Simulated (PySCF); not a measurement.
# CoOOH: singlet, from a linear start

The task is one start of a wider search on CoOOH: the singlet, built as linear. It is relaxed, tested by its Hessian and followed downhill if it is a saddle.

Method: PBE0, basis Co def2-SVP, O def2-SVP, H def2-SVP, no relativity, density fitting; program: PySCF 2.14.0.

## (1) Where the work starts

4 atoms, charge 0, spin multiplicity 1.

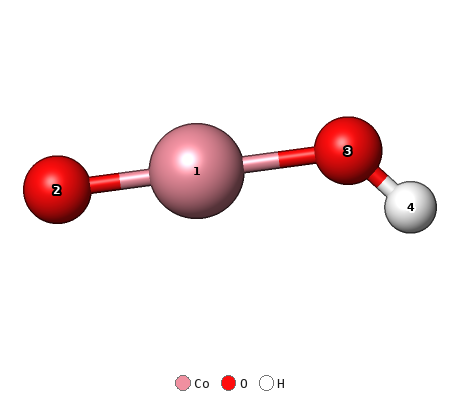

As it starts; cobalt pink, oxygen red, hydrogen white; atoms are numbered from 1 in the order of the file.

```xyz
4
charge 0 multiplicity 1
Co   -0.0081    0.0000    0.0502
O    -0.0081    0.0000    1.6502
O    -0.0081    0.0000   -1.6898
H     0.7273    0.0000   -2.3069
```

## (2) Relaxation: linear start, singlet

The steps below are one call of a driver around PySCF. For each, scf.py gives the equivalent set-up of the SCF; relaxations use the driver's own optimiser. Before each start the driver seeks the lowest SCF state from one or more starting densities and follows internal instabilities, so scf.py alone need not reach the same state.

The program finds Cs symmetry in the start, which this walk keeps. The walk stops when the largest gradient is under 0.0003 Eh/bohr and the energy has settled too.

Contents of scf.py:

```python
from pyscf import gto, scf, dft
mol = gto.M(atom='''
Co    -0.008062     0.000000     0.050199
O     -0.008062     0.000000     1.650199
O     -0.008062     0.000000    -1.689801
H      0.727338     0.000000    -2.306901''',
    basis={'Co': 'def2-SVP', 'O': 'def2-SVP', 'H': 'def2-SVP'},
    charge=0, spin=0)
mf = dft.RKS(mol, xc='PBE0')
mf.grids.atom_grid = (50, 194)
aux = {'Co': 'def2-universal-JKFIT', 'O': 'def2-universal-JKFIT', 'H': 'def2-universal-JKFIT'}
mf = mf.density_fit(auxbasis=aux)
mf.kernel()
```

Steps of the walk:

| step | energy (Eh) | change (kJ/mol) | largest symmetric gradient (Eh/bohr) |
| --- | --- | --- | --- |
| 0 | -1533.012322 | 0.00 | 0.04543 |
| 1 | -1533.018001 | -14.91 | 0.01625 |
| 2 | -1533.021076 | -22.98 | 0.01538 |
| 3 | -1533.023842 | -30.25 | 0.02744 |
| 4 | -1533.024578 | -32.18 | 0.00294 |
| 5 | -1533.024645 | -32.36 | 0.00090 |
| 6 | -1533.024658 | -32.39 | 0.00112 |
| 7 | -1533.024702 | -32.50 | 0.00263 |
| 8 | -1533.024760 | -32.66 | 0.00649 |
| 9 | -1533.024837 | -32.86 | 0.00441 |
| 10 | -1533.024957 | -33.17 | 0.00732 |
| 11 | -1533.024981 | -33.24 | 0.00388 |
| 12 | -1533.025053 | -33.43 | 0.00046 |
| 13 | -1533.025057 | -33.44 | 0.00066 |
| 14 | -1533.025058 | -33.44 | 0.00021 |

The walk ran for 9.2 s (4 threads, shared host).

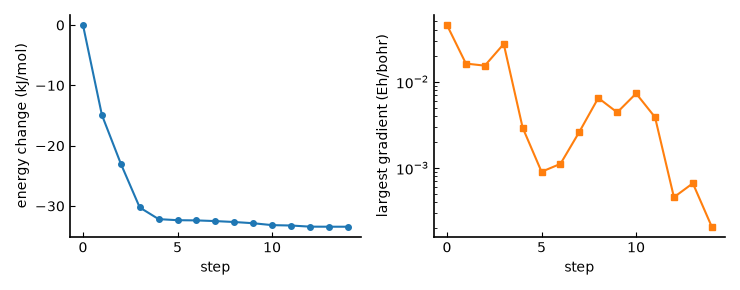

How energy and gradient fall.

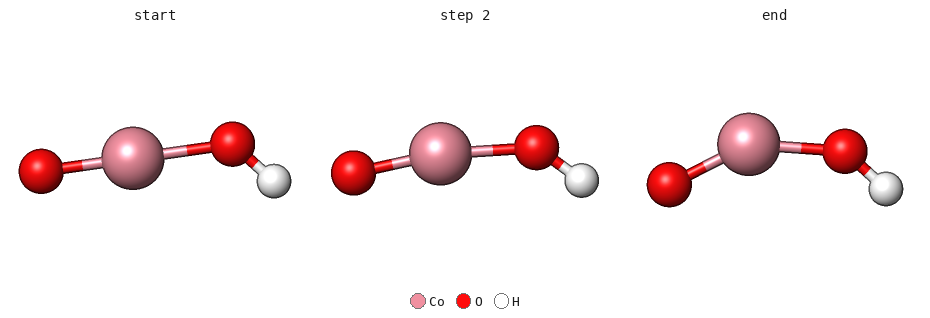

Start and end of the relaxation, with a step between.

End point (Cs, 14 steps, 33.4 kJ/mol gained): Co–O 1.543 Å, Co–O 1.665 Å, O–H 0.962 Å; Co–O–H 141.4°, O–Co–O 148.9°.

## (3) Vibrations and properties at this point

On the finer grid the gradient is checked again; gradients at displacements of ±0.01 bohr then give force constants and infrared intensities.

Changes to scf.py since step 2:

```diff
@@ -3,4 +3,4 @@
-Co    -0.008062     0.000000     0.050199
-O     -0.008062     0.000000     1.650199
-O     -0.008062     0.000000    -1.689801
-H      0.727338     0.000000    -2.306901''',
+Co    -0.146208     0.000000     0.056292
+O      0.324404     0.000000     1.526103
+O      0.201376     0.000000    -1.570671
+H      0.929993     0.000000    -2.198245''',
@@ -10 +10 @@
-mf.grids.atom_grid = (50, 194)
+mf.grids.atom_grid = (75, 302)
```

This SCF starts from the last density.

Log of the central SCF (cycles and frontier levels):

```text
init E= -1533.02511210398
  HOMO = -0.265670346426453  LUMO = -0.126408517961042  gap/eV = 3.78951
cycle= 1 E= -1533.02511210362  delta_E= 3.6e-10  |g|= 4.83e-05  |ddm|= 2.61e-05
  HOMO = -0.265674537393302  LUMO = -0.126416902757424  gap/eV = 3.78939
cycle= 2 E= -1533.02511209119  delta_E= 1.24e-08  |g|= 0.000284  |ddm|= 0.000147
  HOMO = -0.265670558814876  LUMO = -0.126409362717006  gap/eV = 3.78949
cycle= 3 E= -1533.02511210399  delta_E= -1.28e-08  |g|= 4.87e-06  |ddm|= 0.000124
  HOMO = -0.265670839819157  LUMO = -0.126409612266651  gap/eV = 3.78949
cycle= 4 E= -1533.025112104  delta_E= -5.46e-12  |g|= 6.64e-07  |ddm|= 3.42e-06
  HOMO = -0.265670852469984  LUMO = -0.126409628627528  gap/eV = 3.78949
Extra cycle  E= -1533.025112104  delta_E= 1.36e-12  |g|= 6.05e-07  |ddm|= 3.89e-06
converged SCF energy = -1533.025112104
```

The whole step took 21 s.

Geometry: Cs; Co–O 1.543 Å, Co–O 1.664 Å, O–H 0.962 Å; Co–O–H 142.8°, O–Co–O 150.2°.

Harmonic modes (main isotopes):

```tsv
symmetry	ω (cm⁻¹)	IR (km/mol)	μ (u)
a'	122	16.9	4.29
a''	457	85.9	1.35
a'	577	131	1.44
a'	795	42.7	7.04
a'	1086	140	19.49
a'	3941	255	1.07
```

Every mode is real; the point is a minimum.

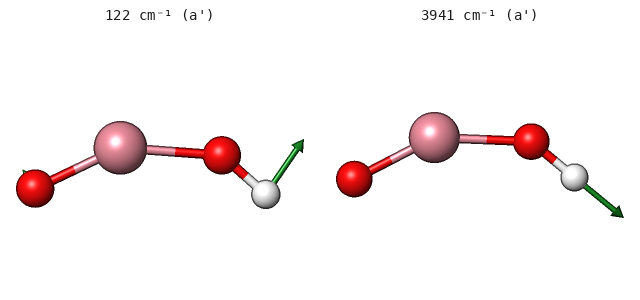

Displacements of 2 of the modes, as arrows (one member where a mode is degenerate).

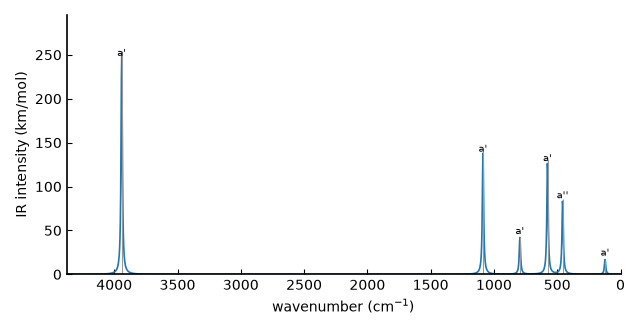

The harmonic infrared spectrum (widths in cm⁻¹). Lines are broadened to a width of 12 cm⁻¹ (Lorentzian).

Properties at this point:

```yaml
Dipole_moment: 2.63 D
Highest_occupied_level: -7.23 eV
Lowest_empty_level: -3.44 eV
Rotational_constants: 3.783, 0.2062, 0.1955 cm⁻¹
Zero-point_energy: 41.7 kJ/mol
Principal_polarisabilities: 16.2, 19.7, 43.4 bohr³
Atomisation_energy_without_zero-point_energy: 1006 kJ/mol
Principal_traceless_quadrupole_moments_about_the_centre_of_mass: -6.52, -0.05, 6.57 D Å
Entropy_at_298.15_K_and_1_bar: 276.1 J/(mol K)
Heat_capacity_Cp_at_298.15_K: 55.5 J/(mol K)
Enthalpy_at_298.15_K_above_0_K: 13.15 kJ/mol
Rotational_symmetry_number: 1
```

Charges (e) and bond orders:

```
atom  Mulliken  Löwdin  polar tensor  Mayer order to Co1
 Co1      0.73    0.36          0.98                   –
  O2     -0.45   -0.25         -0.58                2.08
  O3     -0.49   -0.20         -0.74                1.09
  H4      0.22    0.09          0.34                0.02
```

Mulliken populations on Co1: s 6.64, p 12.34, d 7.28, f 0.00.

## (4) Stability of the closed shell

At the lowest minimum the closed shell is tested against spin polarisation, on the (50, 194) grid. It is unstable: an open-shell solution lies lower. That solution was not followed to a minimum here.

## (5) Summary of results

| quantity | value |
| --- | --- |
| minimum | singlet, Cs (closed shell, unstable towards spin polarisation) |
| geometry | Co–O 1.543 Å, Co–O 1.664 Å, O–H 0.962 Å; Co–O–H 142.8°, O–Co–O 150.2° |
| wavenumbers (cm⁻¹) | 122 (a'), 457 (a''), 577 (a'), 795 (a'), 1086 (a'), 3941 (a') |
| dipole moment | 2.63 D |
| highest occupied, lowest empty level | -7.23, -3.44 eV |
| polar-tensor charge of Co1 | +0.98 e |
| zero-point energy | 41.7 kJ/mol |

What this shows: The molecule stays Cs, as typed, and the end point is a minimum. In the infrared the band at 3941 cm⁻¹ (a') leads. Only this shape and spin were tried, so other structures or states may lie lower. A stability analysis at the minimum finds the closed shell unstable towards spin polarisation: an open-shell solution lies lower, and these values are not those of the lowest state.

The search up to here took 36 s.
